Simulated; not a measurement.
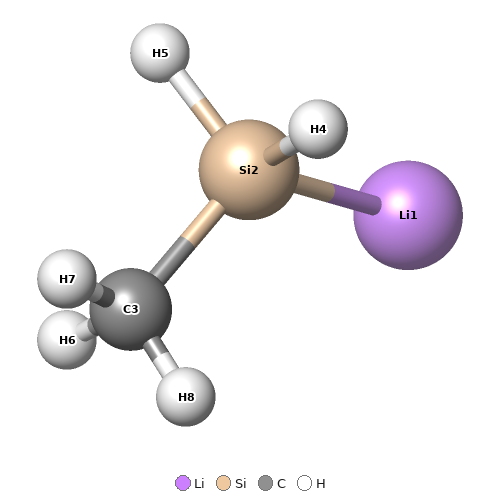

The system is CH₅LiSi (SMILES [Li][SiH2]C) with the probe Cl-; the picture shows it without the atoms that are moved over the map. 
- The probe is moved over a plane parallel to the molecule's main plane, 3.87 Å above it.
- The first coordinate is: x of the probe's Cl atom; the second: y of the probe's Cl atom.
- Nothing is relaxed (molecule and probe rigid).
- Grid: 19 × 13 points.
- Points are written as (first, second).
- All energies are given in kJ/mol relative to molecule and probe far apart, each relaxed in its own basis (no counterpoise correction).
- Method: RHF/def2-SVPD.

Range: x of the probe's Cl atom from −4.23 to 4.23 Å; y of the probe's Cl atom from −2.82 to 2.82 Å.

Question: What will the energy surface look like?

Answer: The lowest grid point is at (3.29 Å, −0.94 Å), −61 kJ/mol from molecule and probe far apart, each relaxed in its own basis (no counterpoise correction). It is the only kind of minimum in the scanned range. The highest grid point, (−0.94 Å, 1.88 Å) [nearest 1 H at 2.74 Å], lies 101 kJ/mol above the lowest. Fitted over the points near the minimum, the curvatures are about 0.092 and 0.11 eV/Å² along the soft and the stiff direction.

```
y of the probe's Cl atom ↓, x of the probe's Cl atom →  −4.23  −3.29  −2.35  −1.41  −0.47  0.47  1.41  2.35  3.29  4.23
                                                  2.82     28     31     34     36     33    23     8    −6   −17   −22
                                                  2.35     28     32     35     38     36    24     5   −11   −22   −28
                                                  1.88     28     32     35     39     37    23     1   −17   −29   −34
                                                  1.41     28     31     34     38     35    20    −4   −25   −36   −40
                                                  0.94     27     30     32     34     30    13   −11   −32   −44   −46
                                                  0.47     26     28     30     29     23     5   −19   −40   −51   −51
                                                  0.00     24     26     26     24     15    −3   −27   −47   −56   −55
                                                 −0.47     22     23     22     18      7   −10   −33   −52   −60   −58
                                                 −0.94     20     20     18     13      1   −16   −37   −54   −61   −59
                                                 −1.41     18     17     14      8     −3   −19   −39   −54   −61   −58
                                                 −1.88     16     15     11      4     −7   −22   −39   −52   −58   −56
                                                 −2.35     15     12      8      1     −9   −22   −37   −49   −54   −53
                                                 −2.82     13     10      6     −1    −10   −22   −35   −45   −50   −49
```

The table holds every second grid line.

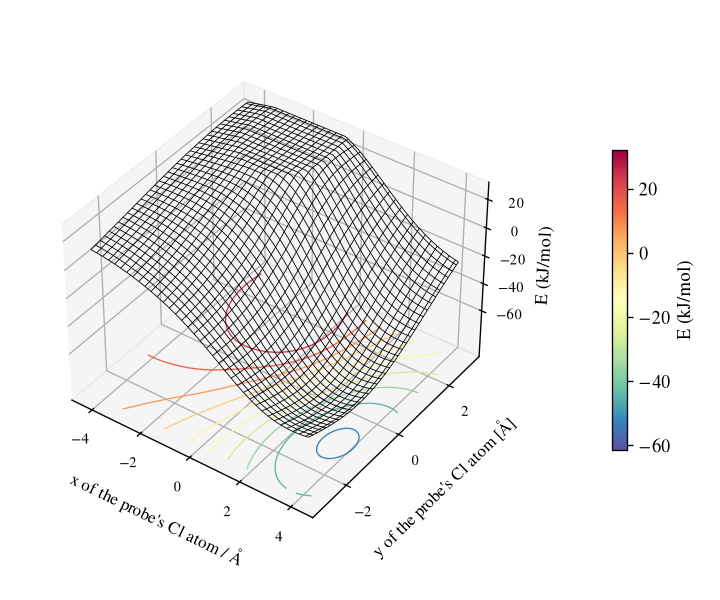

Drawn: a relief with its contours projected below, any walls above the top of the colour scale cut off. Between grid points the surface is interpolated.

Time for the 247 points that were run: 10 min on 1 thread of Arm Neoverse V2, with other jobs on the host.
